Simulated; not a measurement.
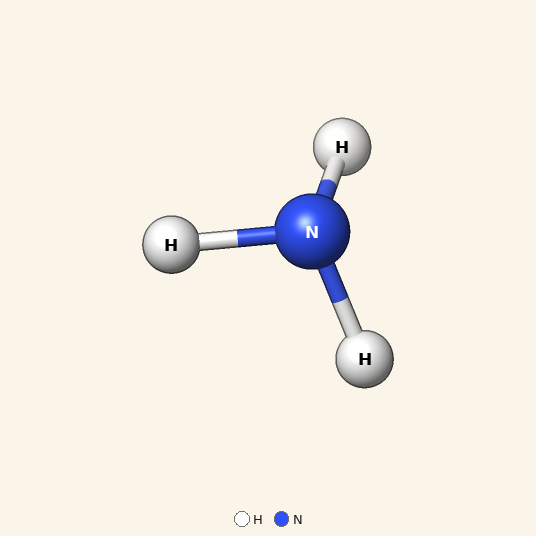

Ball-and-stick drawing of a structure. Every bond is drawn as one stick, whatever its order.

The computed structure is the end point of a PBE0-D4/def2-TZVP optimisation.

Describe the molecule.

The molecule is NH₃. The point group is C3v. Coordination: 1 N trigonal pyramidal.

More results for the same structure follow; atom numbers are the same in all pictures, views and colours differ.

Vibrations

Harmonic vibrations computed with RKS PBE0-D4/def2-TZVP at a stationary point of the same level.

How many vibrational modes are there, and where do they lie?

6 modes: 1031, 1670, 1670, 3502, 3632, 3632 cm⁻¹.

Charges

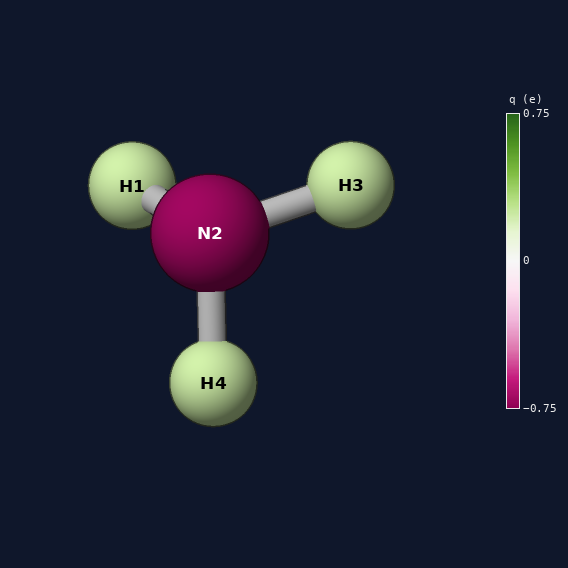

Atoms are coloured by their Mulliken charges. Level of theory: RKS PBE0-D4/def2-TZVP.

List the Mulliken charges.

```tsv
atom	value (e)
H1	0.23
N2	−0.70
H3	0.23
H4	0.23
```

Electronic properties

Method: RKS PBE0-D4/def2-TZVPP.

Estimate the LUMO energy (Kohn–Sham orbital).

1.03 eV.

Give the HOMO energy (Kohn–Sham orbital) at this level.

−7.58 eV.

Mulliken values depend strongly on the basis set and can even reverse the polarity of a bond.

Wall times with 4 atoms in the input: PBE0-D4/def2-TZVPP, 0.15 s; PBE0-D4/def2-TZVP relaxation, 0.65 s; PBE0-D4/def2-TZVP vibrational analysis, 1.1 s. They ran on 8 threads of Arm Neoverse V1. Launch command: `dft run in.yaml --threads 8 --pin off --events-out ev --progress --plain --max-ram 19148MiB`. This isn't a like-for-like benchmark. The hosts were shared with other jobs. The program was a development build.
